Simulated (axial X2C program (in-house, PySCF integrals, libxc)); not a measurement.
# RuO⁺: bond curves with and without spin–orbit coupling, part 2 of 2

Computed with an in-house X2C program for linear molecules on PySCF integrals; all-electron X2C, Ru dyall-cv3z, O dyall-av3z. The steps go on from the part before.

### 9 PBE0, 2c

State followed: Ω = 7/2 (excess of +ω over −ω: ω = -1/2, ω = 3/2, ω = 5/2). The scan is laid around 1.657 Å, a first estimate of the minimum, and this SCF restarts from the orbitals of the search.

Output at 1.657 Å:

```text
two-component X2C + atomic mean field  PBE0
basis functions 204  fitting functions 954  grid points 5076
iter        total energy     max residual
   1      -4603.145006612     8.01e-06
   2      -4603.145006617     1.27e-05
   3      -4603.145006620     4.46e-06
   4      -4603.145006622     1.86e-06
   5      -4603.145006623     1.20e-06
converged
one-electron -6553.04999501  Coulomb 1982.40925466  exact exchange -35.07628157  xc functional -107.59943912  nuclear repulsion 112.41422948  atomic mean-field constant -2.24277506
```

Along the bond, energies from the lowest point:

```
R (Å)  E (eV)  μ (D)  HOMO (eV)  LUMO (eV)  iterations
1.442  1.8084  -2.61     -13.16     -10.57          14
1.508  0.7563  -2.92     -13.55     -10.61          14
1.558  0.3017  -3.11     -13.82     -10.73          14
1.607  0.0659  -3.26     -14.06     -10.84          15
1.657  0.0000  -3.39     -14.27     -10.96           5
1.715  0.0851  -3.49     -14.47     -11.09          15
1.773  0.2964  -3.56     -14.56     -11.22          16
1.848  0.6902  -3.58     -14.57     -11.36          18
1.939  1.2672  -3.51     -14.50     -11.50          24
2.071  1.9135  -3.49     -14.17     -11.56          35
```

Dipoles are positive if O is the positive end and refer to the centre of mass.

Outer spinors at the reference distance:

```json
{"ω": "1/2", "occupied": "yes", "ε (eV)": "-33.80", "atomic character": "69% O s, 13% Ru d, 7% Ru p", "λ mixture": "100% σ"}
{"ω": "-1/2", "occupied": "yes", "ε (eV)": "-32.20", "atomic character": "67% O s, 14% Ru d, 8% Ru p", "λ mixture": "100% σ"}
{"ω": "-1/2", "occupied": "yes", "ε (eV)": "-19.39", "atomic character": "50% O p, 46% Ru d", "λ mixture": "99% π, 1% σ"}
{"ω": "3/2", "occupied": "yes", "ε (eV)": "-19.32", "atomic character": "50% O p, 45% Ru d", "λ mixture": "100% π"}
{"ω": "1/2", "occupied": "yes", "ε (eV)": "-18.84", "atomic character": "55% O p, 36% Ru d, 6% O s", "λ mixture": "100% σ"}
{"ω": "-1/2", "occupied": "yes", "ε (eV)": "-18.16", "atomic character": "60% O p, 30% Ru d, 6% O s", "λ mixture": "99% σ, 1% π"}
{"ω": "1/2", "occupied": "yes", "ε (eV)": "-16.92", "atomic character": "51% O p, 43% Ru d, 2% Ru f", "λ mixture": "100% π"}
{"ω": "-3/2", "occupied": "yes", "ε (eV)": "-16.83", "atomic character": "51% O p, 43% Ru d, 2% Ru f", "λ mixture": "97% π, 3% δ"}
{"ω": "-3/2", "occupied": "yes", "ε (eV)": "-16.23", "atomic character": "97% Ru d", "λ mixture": "97% δ, 3% π"}
{"ω": "5/2", "occupied": "yes", "ε (eV)": "-15.98", "atomic character": "99% Ru d", "λ mixture": "100% δ"}
{"ω": "3/2", "occupied": "yes", "ε (eV)": "-14.66", "atomic character": "94% Ru d, 4% O p", "λ mixture": "91% δ, 9% π"}
{"ω": "-1/2", "occupied": "yes", "ε (eV)": "-14.42", "atomic character": "50% Ru d, 37% O p, 5% Ru p", "λ mixture": "100% π"}
{"ω": "3/2", "occupied": "yes", "ε (eV)": "-14.27", "atomic character": "55% Ru d, 33% O p, 4% Ru p", "λ mixture": "91% π, 9% δ"}
{"ω": "1/2", "occupied": "no", "ε (eV)": "-10.96", "atomic character": "40% Ru s, 29% Ru d, 24% O p", "λ mixture": "100% σ"}
{"ω": "-5/2", "occupied": "no", "ε (eV)": "-10.62", "atomic character": "98% Ru d", "λ mixture": "100% δ"}
{"ω": "-1/2", "occupied": "no", "ε (eV)": "-10.05", "atomic character": "40% Ru s, 32% Ru d, 22% O p", "λ mixture": "100% σ"}
{"ω": "1/2", "occupied": "no", "ε (eV)": "-9.47", "atomic character": "50% Ru d, 32% O p, 9% Ru p", "λ mixture": "99% π, 1% σ"}
```

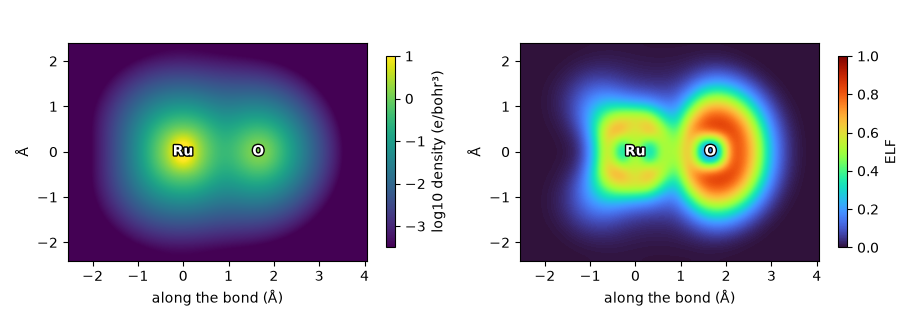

PBE0 fields in a plane through the axis, from a grid of 0.3 Å; Ru lies at z = 0 and O at z = 1.657 Å; the ELF is damped to zero where the density is low.

Re = 1.655 Å, ωe = 1020 cm⁻¹, ωexe = 4.28 cm⁻¹, Be = 0.4451 cm⁻¹, De = 3.54 eV, μ = -3.38 D.

### 10 HF, 2c

Output at 1.657 Å:

```text
two-component X2C + atomic mean field  HF
basis functions 204  fitting functions 954  grid points 5076
iter        total energy     max residual
   1      -4600.774412215     3.00e-01
   2      -4600.803375134     1.42e-02
   3      -4600.802819857     1.97e-02
   4      -4600.808175137     5.15e-03
   5      -4600.808822538     2.66e-03
   6      -4600.809216605     2.70e-03
   7      -4600.809604673     2.60e-03
   8      -4600.809956856     2.63e-03
   9      -4600.809676973     2.64e-03
  10      -4600.809112366     2.74e-03
  11      -4600.808738941     2.68e-03
  12      -4600.809335746     2.39e-03
  13      -4600.809886615     2.38e-03
  14      -4600.810562678     1.93e-03
  15      -4600.811363141     1.24e-03
  16      -4600.811485904     1.23e-03
  17      -4600.811512887     1.38e-03
  18      -4600.811597966     1.12e-03
  19      -4600.811599186     1.28e-03
  20      -4600.811413943     7.56e-04
  21      -4600.811317411     1.30e-04
  22      -4600.811318920     9.42e-05
  23      -4600.774412215     4.45e-01
  24      -4600.803348062     1.66e-02
  25      -4600.804500261     1.12e-01
  26      -4600.808463470     1.50e-02
  27      -4600.808979010     5.79e-03
  28      -4600.810435743     3.56e-02
  29      -4600.811943615     5.16e-02
  30      -4600.813560660     4.15e-02
  31      -4600.816383438     1.21e-02
  32      -4600.817367559     2.35e-02
  33      -4600.818924606     2.14e-02
  34      -4600.820233168     7.48e-03
  35      -4600.820982723     4.28e-03
  36      -4600.821260356     3.16e-03
  37      -4600.821563743     2.25e-03
  38      -4600.821711719     1.80e-03
  39      -4600.822015514     3.35e-03
  40      -4600.822196322     2.63e-03
  41      -4600.822373062     2.47e-03
  42      -4600.822468895     1.55e-03
  43      -4600.822519300     1.13e-03
  44      -4600.822533653     3.59e-04
  45      -4600.822537446     1.95e-04
  46      -4600.822538477     1.46e-04
  47      -4600.822538877     7.03e-05
  48      -4600.822539053     4.67e-05
  49      -4600.822539115     2.80e-05
  50      -4600.822539133     1.57e-05
  51      -4600.822539138     7.51e-06
  52      -4600.822539139     5.52e-06
  53      -4600.822539140     3.39e-06
  54      -4600.822539140     1.43e-06
converged
one-electron -6552.25721940  Coulomb 1981.78879450  exact exchange -140.52556865  xc functional 0.00000000  nuclear repulsion 112.41422948  atomic mean-field constant -2.24277506
```

No constants are quoted: the points don't follow one smooth fit.

### 11 r2SCAN, 2c

Output at 1.657 Å:

```text
two-component X2C + atomic mean field  r2SCAN
basis functions 204  fitting functions 954  grid points 5076
iter        total energy     max residual
   1      -4603.513365865     1.21e-01
   2      -4603.515376434     4.97e-03
   3      -4603.507924162     2.46e-02
   4      -4603.515633450     1.82e-03
   5      -4603.515676128     2.66e-04
   6      -4603.515677108     2.06e-04
   7      -4603.515677637     5.63e-05
   8      -4603.515677687     2.61e-05
   9      -4603.515677703     4.12e-06
  10      -4603.515677704     4.06e-06
converged
one-electron -6553.13975245  Coulomb 1982.51387651  exact exchange 0.00000000  xc functional -143.06125618  nuclear repulsion 112.41422948  atomic mean-field constant -2.24277506
```

Re = 1.668 Å, ωe = 994 cm⁻¹, ωexe = 4.23 cm⁻¹, Be = 0.4381 cm⁻¹, De = 3.96 eV, μ = -3.26 D.

### 12 Correlated methods, 2c

Correlated methods: 13 electrons correlated (frozen shells, counted by type: Ru 4 s, 3 p, 1 d; O 1 s), 291 virtual spinors in MP2, 90 natural virtuals in coupled cluster.

Output of the correlated part at 1.657 Å:

```text
correlated 13  virtual 291  natural virtual 90  E(MP2) -0.421768695  MP2 remainder -0.029960517
iter   CCSD correlation   residual
   1     -0.379870985   1.88e-01
   2     -0.396362863   1.19e-01
   3     -0.413483647   7.21e-02
   4     -0.418794527   3.80e-02
   5     -0.422252516   2.04e-02
   6     -0.422923118   7.20e-03
   7     -0.423204826   3.05e-03
   8     -0.423157888   1.51e-03
   9     -0.423157687   7.99e-04
  10     -0.423158390   3.55e-04
  11     -0.423148690   1.77e-04
  12     -0.423149952   9.18e-05
  13     -0.423147809   5.02e-05
  14     -0.423148424   3.05e-05
  15     -0.423148842   1.30e-05
  16     -0.423149050   6.26e-06
  17     -0.423149094   3.87e-06
  18     -0.423149138   2.61e-06
  19     -0.423149079   1.72e-06
  20     -0.423149087   9.66e-07
(T) -0.020901452  T1 0.1187  D1 0.3410  max T2 0.115
```

MP2: No constants are quoted: the reference is strongly spin-contaminated.

CCSD: No constants are quoted: the points don't follow one smooth fit.

CCSD(T): No constants are quoted: the points don't follow one smooth fit.

### 13 A higher determinant, 2c

State: Ω = 1/2 (excess of +ω over −ω: ω = 1/2).

Output at the reference distance:

```text
two-component X2C + atomic mean field  PBE0
basis functions 204  fitting functions 954  grid points 5076
iter        total energy     max residual
   1      -4603.137619561     6.80e-06
   2      -4603.137619557     2.14e-05
   3      -4603.137619563     3.77e-06
   4      -4603.137619564     1.40e-06
converged
one-electron -6552.99030795  Coulomb 1982.33704359  exact exchange -35.06912527  xc functional -107.58668436  nuclear repulsion 112.41422948  atomic mean-field constant -2.24277506
```

| R (Å) | E above the lowest PBE0 point (eV) |
| --- | --- |
| 1.442 | 1.045 |
| 1.508 | 0.366 |
| 1.558 | 0.156 |
| 1.607 | 0.135 |
| 1.657 | 0.201 |
| 1.715 | 0.306 |
| 1.773 | 0.525 |
| 1.848 | 0.924 |
| 1.939 | 1.508 |

No constants are quoted: the points don't follow one smooth fit.

### 14 The 2c curves together

Energy (eV) of the followed determinant, 2c, from each level's lowest point:

```csv
R (Å),PBE0,HF,MP2 (spin-contaminated),CCSD,CCSD(T),r2SCAN
1.442,1.808,2.350,1.457,n/a,n/a,1.979
1.508,0.756,1.373,0.327,0.656,0.679,0.870
1.558,0.302,0.968,0.000,0.190,0.190,0.375
1.607,0.066,0.680,0.667,0.014,0.021,0.101
1.657,0.000,0.435,1.047,0.000,0.000,0.000
1.715,0.085,0.223,1.309,0.135,0.130,0.047
1.773,0.296,0.089,1.501,0.379,0.386,0.225
1.848,0.690,0.007,1.710,0.756,0.813,0.582
1.939,1.267,0.000,1.933,n/a,n/a,1.133
2.071,1.914,0.163,2.218,n/a,n/a,2.018
```

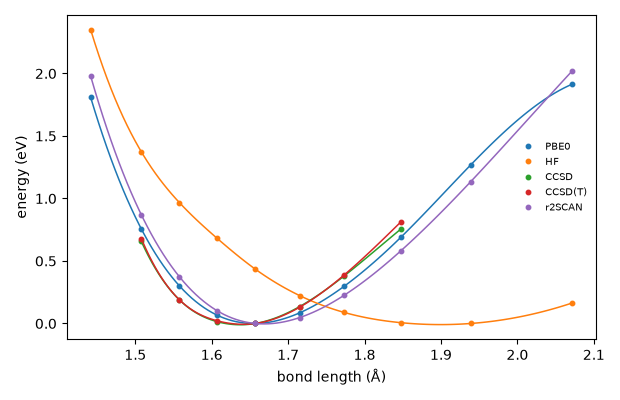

Curves of the followed state, 2c, each from its own lowest point. Left out: MP2.

Time for the job: 3.4 min (1 thread of Arm Neoverse V2, shared host); peak memory 0.83 GiB.

### 15 What came out

What follows sums up all 2 parts.

Lowest determinant that the search found at its distance, spin-free: M_S = 3/2, Λ = 2 (beyond closed shells: π+α, π-α, δ+α, δ+β, δ-α).

Lowest determinant that the search found at its distance, 2c: Ω = 7/2 (excess of +ω over −ω: ω = -1/2, ω = 3/2, ω = 5/2).

```tsv
Hamiltonian	level	Re (Å)	ωe (cm⁻¹)	De (eV)	μ (D)
spin-free	PBE0	1.655	1022	3.54	-3.38
spin-free	r2SCAN	1.668	995	3.84	-3.26
2c	PBE0	1.655	1020	3.54	-3.38
2c	r2SCAN	1.668	994	3.96	-3.26
```

Dipoles are positive if O is the positive end and refer to the centre of mass. No constants: spin-free HF (the dipole of the solution doesn't run smoothly along the scan, a sign that its character may change, so the fit is set aside); spin-free MP2 (the dipole of the HF reference doesn't run smoothly along the scan, a sign that its character may change, so the fit is set aside); spin-free CCSD (the dipole of the HF reference doesn't run smoothly along the scan, a sign that its character may change, so the fit is set aside); spin-free CCSD(T) (the dipole of the HF reference doesn't run smoothly along the scan, a sign that its character may change, so the fit is set aside); 2c HF (the points don't follow one smooth fit); 2c MP2 (the reference is strongly spin-contaminated); 2c CCSD (the points don't follow one smooth fit); 2c CCSD(T) (the points don't follow one smooth fit).

Time per point (s) on 1 thread of Arm Neoverse V2, shared host (2c runs); the times are rough: PBE0 0.88, r2SCAN 0.81.

What this shows: At PBE0, going from spin-free to two-component changes Re by 0 mÅ, ωe by -0.2 %, which is small (part of it comes from the scalar share of the two-electron terms). De moves by 0.00 eV; both De rest on single-determinant atoms, which can miss part of an open shell's spin–orbit lowering.

De refers to Ru+ + O, each in the lowest determinant found, which need not be this curve's own limit. Each curve is one determinant whose occupation by symmetry is held fixed; it was picked as the lowest of a PBE0 search that is not exhaustive. Dissociation energies refer to the lowest single-determinant-based atoms at the same level and basis. Density functionals use the spin component along the axis (collinear). The meta-GGAs lack a current-density term, which matters for open shells with orbital currents, atoms included. With several unpaired electrons one determinant need not be a pure state. At some level an empty orbital lies below a filled one.
